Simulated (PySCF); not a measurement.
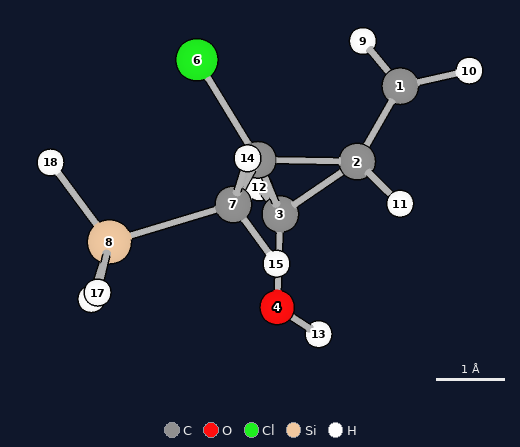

Fig. 1: The structure (ball-and-stick view, seen at a tilt; atoms are numbered from 1 in the order of the input). Bond lengths as drawn: C–C 1.42 to 1.55 Å, C–Cl 1.76 Å, C–H 1.07 to 1.09 Å, C–O 1.39 Å, C–Si 1.91 Å, H–O 0.96 Å and H–Si 1.46 to 1.47 Å.

# EPR calculation, with input and output: C5H10ClOSi

- system: C5H10ClOSi, multiplicity 2
- method: UKS B3LYP, pcH-1 on C Cl H O Si, non-relativistic, mean-field spin-orbit, GIAO (PySCF 2.14.0)

It belongs to a series of runs on one base structure; here: H added to sp2 C.

## The input
```
{"job": {"kind": "epr", "basis": "pcH-1"}, "charge": 0, "multiplicity": 2}
C      2.238979     1.448329     0.887603
C      1.427906     0.322314     0.577487
C      0.926719     0.050475    -0.858000
O      0.896631    -1.253112    -1.326260
C     -0.067010     0.432054     0.176694
Cl    -0.724774     2.054254     0.042559
C     -1.058721    -0.558550     0.696472
Si    -2.561098    -0.757741    -0.472426
H      2.102672     2.379937     0.374534
H      2.943584     1.403229     1.693109
H      1.633867    -0.578467     1.145339
H      1.194462     0.802034    -1.597180
H      1.778243    -1.506860    -1.623729
H     -1.388133    -0.251787     1.690950
H     -0.558580    -1.521586     0.797678
H     -2.083532    -1.088262    -1.811191
H     -3.368173    -1.848078     0.081405
H     -3.341803     0.478135    -0.486703
```

The first line tells a small driver script what to run in PySCF; the rest is the geometry in Å.

Run on 1 CPU thread, shared host.

Launched with:
```bash
OMP_NUM_THREADS=1 python <driver script> task.json out
```

## What the program printed
```
UKS, coarse grid
  cycle   1  E = -1021.29462316  |g| = 5.27e-01
  cycle   2  E = -1021.20464077  |g| = 7.31e-01
  cycle   3  E = -1021.39638026  |g| = 8.70e-02
  cycle   4  E = -1021.39877495  |g| = 4.17e-02
  cycle   5  E = -1021.39961333  |g| = 9.06e-03
  cycle   6  E = -1021.39965902  |g| = 4.78e-03
  cycle   7  E = -1021.39967116  |g| = 1.44e-03
  cycle   8  E = -1021.39967227  |g| = 9.57e-04
UKS, final grid
  cycle   1  E = -1021.39972027  |g| = 1.49e-03
  cycle   2  E = -1021.39971828  |g| = 2.54e-03
  cycle   3  E = -1021.39972133  |g| = 1.22e-04
  cycle   4  E = -1021.39972133  |g| = 3.04e-05
  cycle   5  E = -1021.39972133  |g| = 2.25e-05
E = -1021.39972133 Eh   <S^2> = 0.7552 (exact 0.7500)
g shifts (ppm)      1          2          3
  rmc          -157       -157       -157
  gc             20         32          1
  oz_so         339        805       1740
  total         202        680       1584
hyperfine (MHz)  atom isotope    a_iso     a_fc   dipolar eigenvalues
    0   13C      77.27      77.35    -73.87    -72.80    146.67
    1   13C     -40.56     -40.57     -3.97     -0.78      4.75
    2   13C      64.74      64.74    -10.07     -9.60     19.67
    3   17O      -2.21      -2.21     -9.21      4.34      4.87
    4   13C      84.05      84.04    -10.85    -10.50     21.35
    5  35Cl       0.11       0.10     -1.06     -0.87      1.93
    6   13C       1.23       1.23     -1.37     -1.13      2.50
    7  29Si     -12.35     -12.37     -2.57      1.21      1.36
    8    1H     -57.78     -57.79    -34.93     -0.12     35.06
    9    1H     -58.58     -58.59    -36.06      0.29     35.77
   10    1H       2.83       2.83     -4.28     -2.17      6.45
   11    1H      -0.81      -0.82     -5.52     -0.95      6.47
   12    1H      -0.53      -0.54     -3.41     -0.84      4.25
   13    1H       2.81       2.81     -1.88     -1.13      3.00
   14    1H       1.73       1.73     -1.62     -1.30      2.93
   15    1H      -0.45      -0.45     -0.74     -0.48      1.22
   16    1H       3.43       3.43     -0.51     -0.35      0.86
   17    1H      -0.44      -0.44     -0.63     -0.44      1.07
```

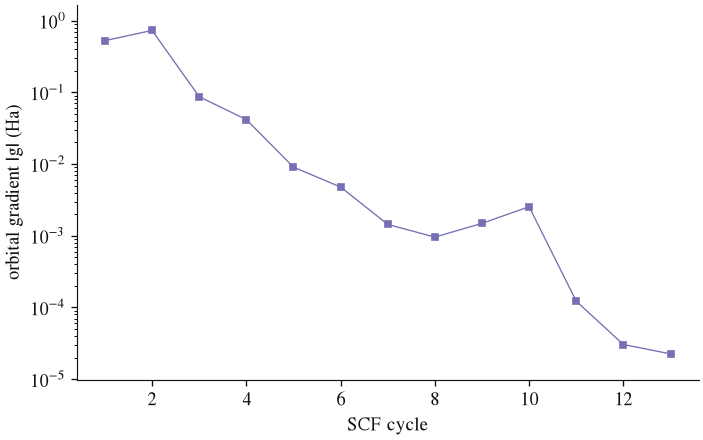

Fig. 2: Convergence of the self-consistent field: orbital gradient |g| against the SCF cycle. All cycles printed in the log are drawn one after another.

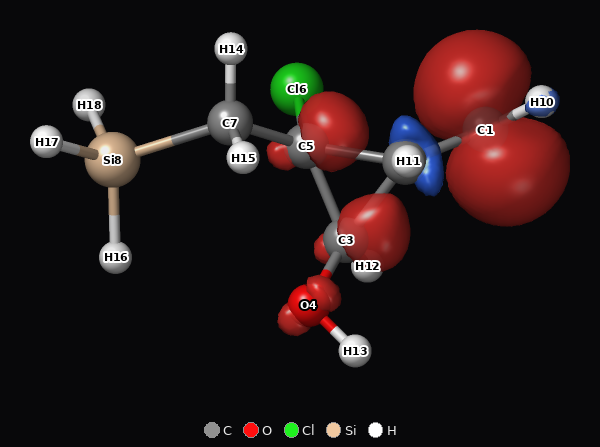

Fig. 3: Isosurfaces of the spin density (α minus β) at +0.03 (red) and −0.03 e/Å³ (blue), seen at a tilt. The unpaired spin (1 electron) lies mostly on C1 (about 0.7) and C5 (about 0.1), in electrons by Hirshfeld's partition.

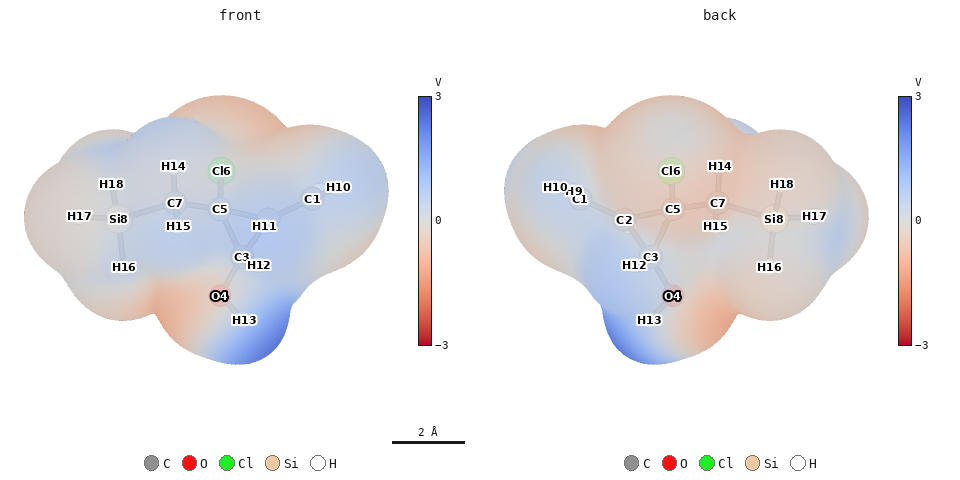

Fig. 4: The electrostatic potential painted on the density surface at 0.001 e/bohr³, seen face on and from behind; the colour scale runs from red (negative) to blue (positive).

## Key numbers

| quantity | value |
| --- | --- |
| outcome | converged |
| total energy | −1021.399721 hartree |
| ⟨S²⟩ | 0.755 |
| isotropic g | 2.0031 |
| wall time | 1.8 min |
| peak memory | 1.1 GiB |

Hardware: one thread of Arm Neoverse V2. The machine was shared with other jobs.
